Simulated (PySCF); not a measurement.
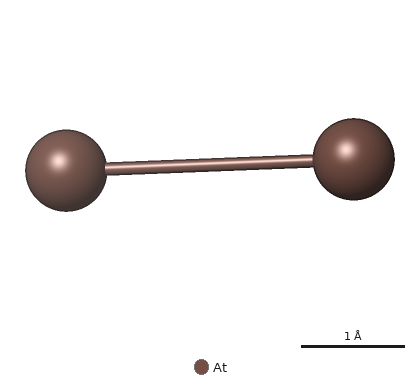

A diatomic species, drawn at its M06/def2-SVP (UKS) bond length. State: charge +1, doublet. Singly occupied orbitals: π↑. Program: PySCF 2.14.0; At def2-SVP with ECP60; scalar-relativistic core potentials.

Give the equilibrium distance, the harmonic wavenumber and the dissociation energy to ground-configuration atoms with BHandHLYP/def2-SVP (UKS); M06/def2-SVP (UKS); r2SCAN/def2-SVP (UKS).

The species is At₂⁺.

| level | r_e (Å) | ω_e (cm⁻¹) | D_e (eV) |
| --- | --- | --- | --- |
| BHandHLYP/def2-SVP (UKS) | 2.789 | 180 | 2.18 |
| M06/def2-SVP (UKS) | 2.840 | 165 | 3.04 |
| r2SCAN/def2-SVP (UKS) | 2.809 | 172 | 2.71 |
